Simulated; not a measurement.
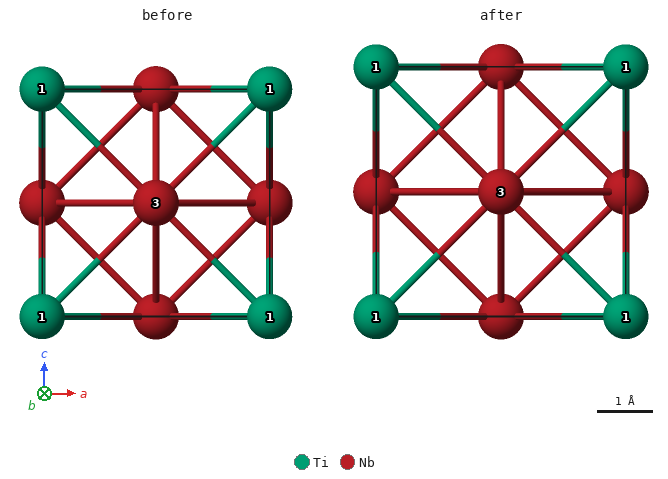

The structure of crystalline TiNb₃ (built on the Cu3Au (L1_2)_221 type) before (left) and after (right) a relaxation, at one scale.

The picture is a ball-and-stick view of the cell of the calculation, seen along the b axis.

Level of theory: DFT PBE, scalar-relativistic, plane waves, PAW; settings changed.

The input:
```yaml
crystal:
  lattice:
    - [4.1787183383, 0.0, 0.0]
    - [0.0, 4.1787183383, 0.0]
    - [0.0, 0.0, 4.1787183383]
  atoms:
    - { symbol: Ti, position: [0.0, 0.0, 0.0] }
    - { symbol: Nb, position: [0.0, 0.5, 0.5] }
    - { symbol: Nb, position: [0.5, 0.0, 0.5] }
    - { symbol: Nb, position: [0.5, 0.5, 0.0] }
basis:
  ecutwfc: 420
kpoints:
  mp_grid: { grid: [12, 12, 12] }
hamiltonian:
  xc: pbe
scf:
  occupations: { method: fermi_dirac, width: 5.0 }
  max_iter: 50
output:
  forces: true
  eigenvalues: true
  stress: true
relax:
  adjacent_minimum: "off"
  f_tol: 0.01
  max_steps: 80
  cell: { stress_tol: 0.05 }
```

Launched with:
```bash
dft run input.yaml --threads 1 --pin off --max-ram 2560MiB --backend cpu --events-out ev --progress --plain --runs-dir out
```

Question: Describe what moved and what it gained.

Answer: The run was cut off at its time limit before the relaxation converged, so the last structure is only a point on the way. The input was poor on purpose: a smearing of electronvolts. After 2 geometry steps the energy has fallen by 3306 meV per atom. All forces vanish by symmetry, so only the cell relaxes. The pressure goes from 119.11 to 69.04 GPa. No atom moves by more than 0.005 Å relative to the cell. The drawn cell changes as follows: a = b = c 4.179 → 4.586 Å (+9.7 %); the volume changes by +32.2 %. Near-neighbour distances that change, for instance: Ti1–Nb2 2.955 → 3.243 Å, Nb2–Nb3 2.955 → 3.243 Å. The space group stays Pm-3m (No. 221). The run took 110 s on 1 thread of Intel(R) Xeon(R) 6975P-C (Granite Rapids) (shared host), peak memory 0.99 GiB.
